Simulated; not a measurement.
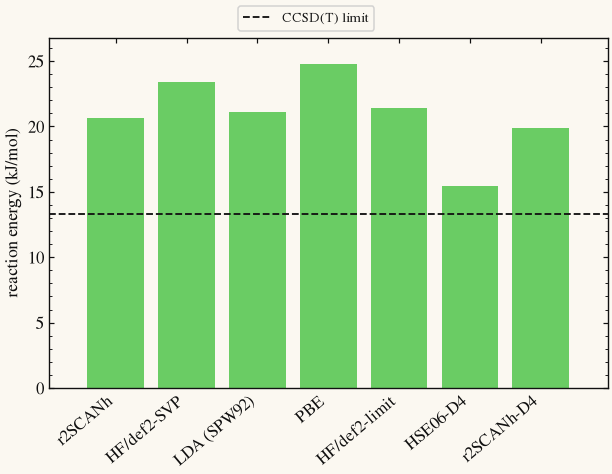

Electronic reaction energy of HfIF₃ ([F][Hf]([F])([F])[I]) + HCl (Cl) → HfIClF₂ ([F][Hf]([F])([Cl])[I]) + HF (F) (SMILES in brackets) at several levels (functionals in def2-TZVPP unless a basis is named), isolated molecules at PBE0-D4 triple-zeta geometries, minima by their frequencies, no zero-point or thermal terms. The line is frozen-core CCSD(T) at the basis limit (MP2 extrapolated from triple and quadruple zeta, plus CCSD(T) less MP2 in a smaller set). No dispersion term is added to r2SCANh and PBE. The distance of HF/def2-SVP to the limit includes basis error. Core potentials past Kr.

Which level comes closest to the line (CCSD(T) limit), and which misses most?

Answer. Closest HSE06-D4 (15.4 kJ/mol), against 13.3 kJ/mol; farthest PBE (24.8 kJ/mol).

Give the values.

Answer.
```tsv
level	kJ/mol	less CCSD(T) limit
r2SCANh	20.7	7.4
HF/def2-SVP	23.4	10.1
LDA (SPW92)	21.1	7.8
PBE	24.8	11.5
HF/def2-limit	21.4	8.1
HSE06-D4	15.4	2.1
r2SCANh-D4	19.9	6.6
CCSD(T) limit	13.3	0.0
```

Known limits of this run: outer-core shells are correlated without core-valence functions, which makes the correlated values less sure; spin-orbit coupling is left out, and with I and Hf it can shift these values.
